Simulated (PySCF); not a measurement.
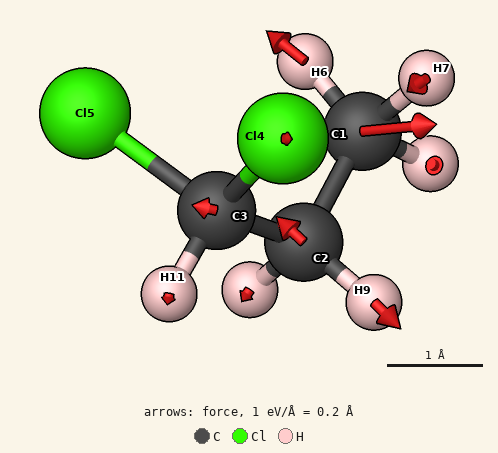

Starting geometry of C3H6Cl2 with the computed forces as red arrows. The picture is a ball-and-stick view, seen from a free direction.

The start comes from MMFF94s. Its atoms were then displaced at random by about 0.03 Å.

Computed with PBE0-D3(BJ)/def2-SVP geometry optimisation, gas phase (PySCF 2.14.0, density-fitted response routines). 

Is this structure relaxed? If not, where do the atoms go?

It isn't relaxed: the largest force vector, on a C atom, is 4.97 eV/Å. The final displacements follow the starting forces only in part (cosine between the two patterns 0.56). A Cl atom moves most after the best rigid fit: 0.12 Å. By element the largest moves are Cl 0.12 Å, C 0.09 Å, H 0.08 Å. Near-neighbour distances that change, for instance: C–H 1.029 → 1.099 Å, C–H 1.169 → 1.100 Å, C–H 1.047 → 1.103 Å, C–C 1.477 → 1.517 Å. Among the angles between lasting bonds that change: C–C–H 119.5° → 111.0°, C–C–Cl 118.1° → 111.5°, H–C–H 102.1° → 108.2°. The energy falls by 43.3 kJ/mol in 4 geometry steps.

The PBE0-D3(BJ)/def2-SVP geometry optimisation behind this (11 atoms in its input) took 20 s (wall time) on one thread of Arm Neoverse V1, with a peak memory of 0.44 GiB. The host was shared with other jobs.
